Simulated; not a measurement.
# Band structure of MoTeS

Two layers of MoTeS; a = 3.328 Å in the plane. The plot shows bands computed with PBE (a plane-wave cutoff of 420 eV and 6 × 6 × 1 k-points). Dots are the computed points. Zero is the top of the valence band.

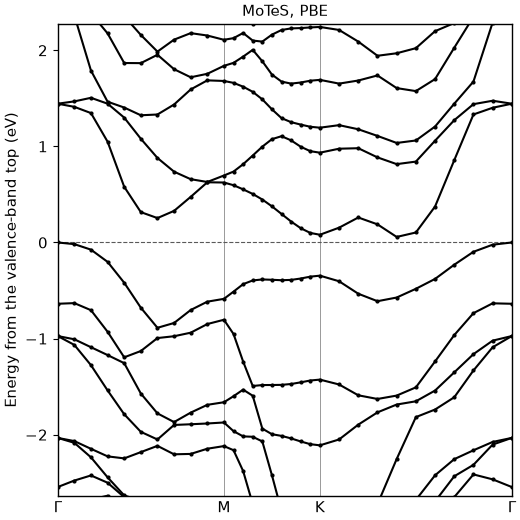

**Where on the path does the valence band peak?** At Γ.

**Where does the lowest empty state lie?** Between K and Γ (about 40 % of the way from K).

**Is the gap on this path direct, and how large is it?** Indirect, 0.06 eV; the smallest vertical gap is 0.43 eV.

Spin–orbit coupling is left out.

Cost of the run (SCF and bands, PBE, TeMoS, 6 atoms, k-mesh 6×6×1, cutoff 420 eV): 7.2 s of wall time on 8 threads of Arm Neoverse V1, shared host.
